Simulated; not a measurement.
## Electronic structure of PbF2 in real space

```yaml
crystal:
  lattice:
    - [6.05650, 0.00000, 0.00000]
    - [0.00000, 6.05650, 0.00000]
    - [0.00000, 0.00000, 6.05650]
  atoms:
    - { symbol: Pb, position: [0.00000, 0.00000, 0.00000] }
    - { symbol: Pb, position: [0.50000, 0.50000, 0.00000] }
    - { symbol: Pb, position: [0.50000, 0.00000, 0.50000] }
    - { symbol: Pb, position: [0.00000, 0.50000, 0.50000] }
    - { symbol: F, position: [0.25000, 0.25000, 0.25000] }
    - { symbol: F, position: [0.75000, 0.75000, 0.25000] }
    - { symbol: F, position: [0.75000, 0.25000, 0.75000] }
    - { symbol: F, position: [0.25000, 0.75000, 0.75000] }
    - { symbol: F, position: [0.75000, 0.25000, 0.25000] }
    - { symbol: F, position: [0.25000, 0.75000, 0.25000] }
    - { symbol: F, position: [0.25000, 0.25000, 0.75000] }
    - { symbol: F, position: [0.75000, 0.75000, 0.75000] }
```

Space group Fm-3m; a generated structure, not necessarily the stable one; changed on purpose from its base cell (volume × 1.06); computed pressure about −3 GPa in this cell.

The calculation used an electronic-structure code, DFT PBE+D3(BJ), scalar-relativistic, plane waves, PAW.

In a PAW calculation such maps are meaningful between the atoms, not at the nuclei.

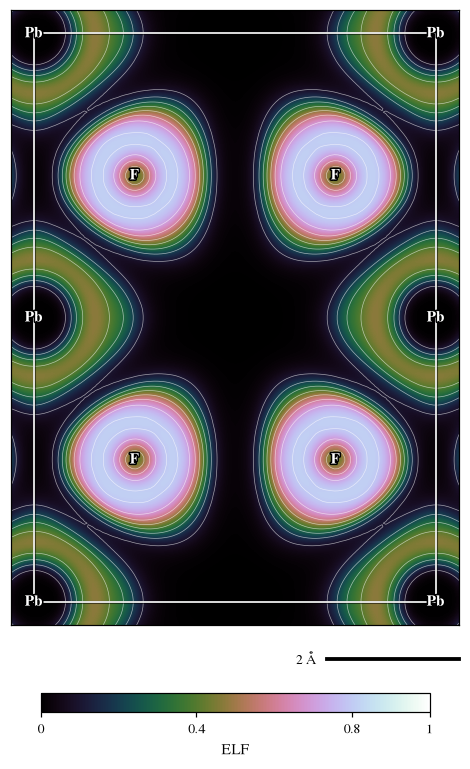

Figure 1. ELF on the (101) plane of the conventional cell.

Question: What does the map show?

Answer: Atoms in the plane: Pb and F. Pb–F (2.62 Å): the ELF is about 0.10 at the midpoint (no shared electron pair shows on this line).

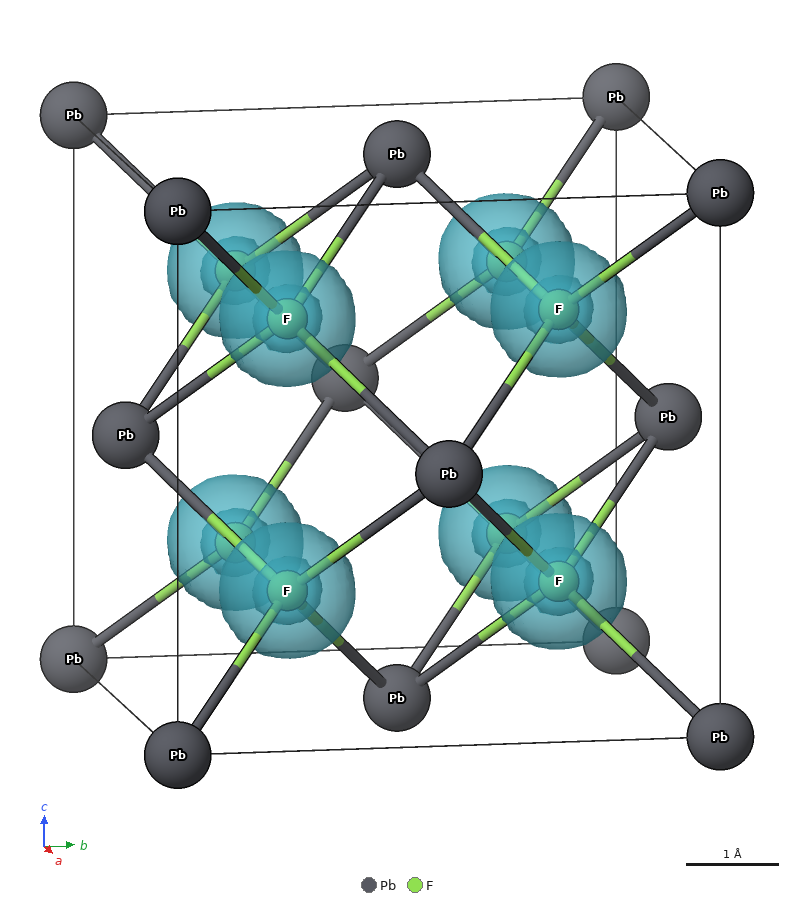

Figure 2. Isosurface of the electron localisation function at 0.75 (cyan), seen slightly off an axis. Core shells and regions of very low density are left out. Sticks mark near contacts.

Question: What do the ELF domains correspond to?

Answer: The ELF exceeds this value in eight regions wrapped around F (the valence shell of each), counted in one cell of 12 atoms. Any copies at cell faces, edges or corners count once.

Question: Does the calculation give a band gap?

Answer: It is gapped, with a Kohn–Sham gap of 4.4 eV on the k-point mesh (the band edges may lie off the mesh, which would make the gap smaller).

Cost: the PBE+D3(BJ) single point behind this (3 atoms in its input) took 2.8 s of wall time on one thread of Intel Xeon Platinum 8488C (Sapphire Rapids), with a peak memory of 0.4 GiB. The command was `dft run input.yaml --threads 1 --pin off --max-ram 4096MiB --backend cpu --events-out ev --progress --plain --runs-dir out`. The host was shared, and the program was a development build.
